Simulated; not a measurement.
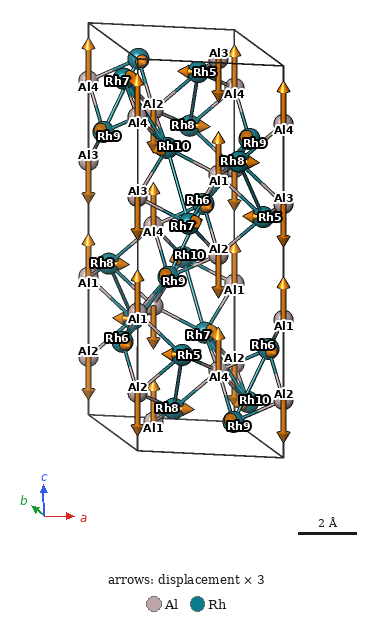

A relaxation of crystalline Al₂Rh₃ (a generated structure, set up in R-3c). The starting structure is drawn; orange arrows show the displacements (the part carried along by the change of the cell is left out), 3 times their true length.

The picture is a ball-and-stick view of the conventional cell (3 times the calculation's cell), seen slightly off an axis. Lengths and directions refer to the drawn axes.

The start is a swapped structure.

Theory: DFT, PAW plane waves, r2SCAN.

Input file:
```yaml
crystal:
  lattice:
    - [2.60524181, 4.5124062, 0.0]
    - [-2.60524181, 4.5124062, 0.0]
    - [0.0, -3.0082708, 4.7407936]
  atoms:
    - { symbol: Al, position: [0.35216, 0.35216, 0.05648] }
    - { symbol: Al, position: [0.14784, 0.14784, 0.44352] }
    - { symbol: Al, position: [0.64784, 0.64784, 0.94352] }
    - { symbol: Al, position: [0.85216, 0.85216, 0.55648] }
    - { symbol: Rh, position: [0.55624, 0.94376, 0.75] }
    - { symbol: Rh, position: [0.25, 0.55624, 0.75] }
    - { symbol: Rh, position: [0.94376, 0.25, 0.75] }
    - { symbol: Rh, position: [0.44376, 0.05624, 0.25] }
    - { symbol: Rh, position: [0.75, 0.44376, 0.25] }
    - { symbol: Rh, position: [0.05624, 0.75, 0.25] }
  symmetry: { tolerance: 0.0003 }
kpoints:
  mp_grid: { grid: [5, 5, 5], shift: [0, 0, 0] }
magnetization:
  spin_polarized: false
scf:
  occupations: { method: fermi_dirac, width: 0.0545 }
  lower_state_search: "off"
hamiltonian:
  pseudopotentials: { kind: paw }
  xc: r2scan
basis:
  ecutwfc: 500
  fft_grid_basis: typed
relax:
  max_steps: 40
  cell: { p_target: 0.0 }
  f_tol: 0.03
output:
  forces: true
  stress: true
  eigenvalues: true
  bader: true
  populations: true
  elf: true
  write_potential: true
  volumetric_format: npy
  dos:
    e_range: [-12, 8]
    de: 0.05
    projected: { site_lists: { Al: [Al], Rh: [Rh] } }
  write_density: true
checkpoint:
  read: saved_state
```

Launched with:
```bash
dft run input.yaml --threads 2 --pin off --max-ram 2560MiB --backend cpu --events-out ev --progress --plain --runs-dir out
```

**Atoms of which element are displaced furthest, and by how much?**

Aluminium: up to 0.53 Å, against 0.25 Å for rhodium.

**What happened in the run?**

The largest moves relative to the cell, 0.53 Å, are those of Al1, Al2, Al3 and Al4. Al2 goes along −c. Largest moves by element: Al 0.53 Å, Rh 0.25 Å. The volume changes by +33.5 %, with a = b 5.210 → 6.423 Å (+23.3 %), c 14.222 → 12.494 Å (−12.2 %). Among the contacts that change: Al1–Al3 4.205 → 2.627 Å, Al1–Rh10 2.031 → 2.400 Å, Al1–Rh5 2.158 → 2.492 Å, Rh5–Rh6 2.764 → 2.967 Å. New near contacts form: Al1–Al3 (4.21 → 2.63 Å), Al2–Al4 (4.21 → 2.63 Å). Bond angles that change, for instance: Rh5–Al2–Rh9 164.2° → 139.2°, Al1–Rh10–Rh7 149.7° → 130.1°, Al1–Rh10–Al2 120.4° → 102.7°. The space group stays R-3c (No. 167). The energy falls by 1822 meV per atom in 14 accepted moves (17 points after the start). Largest force component: 0.88 eV/Å at the start, 0.00051 eV/Å at the end. Pressure: 124.43 GPa at the start and 0.00 GPa at the end. The line search rejected the trial step at point 9 of the run, counted from 0. The SCF was repeated twice at an unchanged geometry on a basis and grid sized afresh for the cell, which shifted the energy by 9.7 meV per atom at most. The run took 8.1 min on 2 threads of Arm Neoverse N1, on a shared host, peak memory 1 GiB.
